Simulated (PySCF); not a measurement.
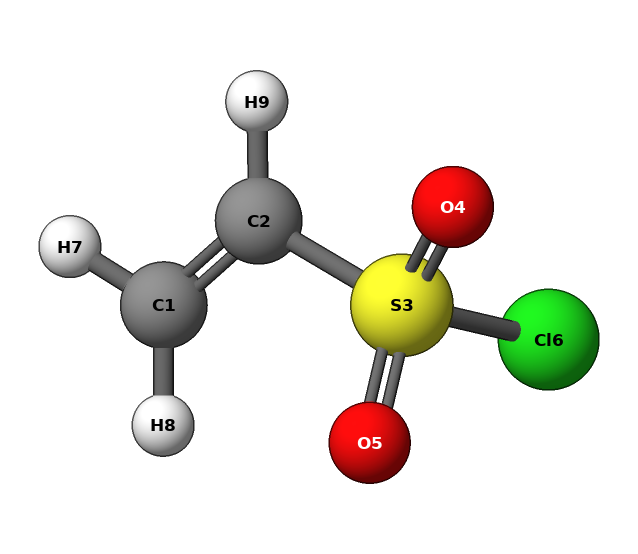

The questions are on isotropic NMR shieldings of the O atoms. Geometry: a distorted geometry made from a computed GFN2-xTB structure, not a minimum. Method: GIAO PBE0/pcSseg-1 NMR shielding, non-relativistic, gas phase (PySCF 2.14.0).

Give the isotropic NMR shieldings of the O atoms atom by atom.

```tsv
atom	σ (ppm)
O4	8.7
O5	37.9
```

The PBE0/pcSseg-1 NMR shielding run behind this (9 atoms in its input) took 11 s on one thread of Arm Neoverse V1, with a peak memory of 0.62 GiB. The host was shared, so the time is rough.
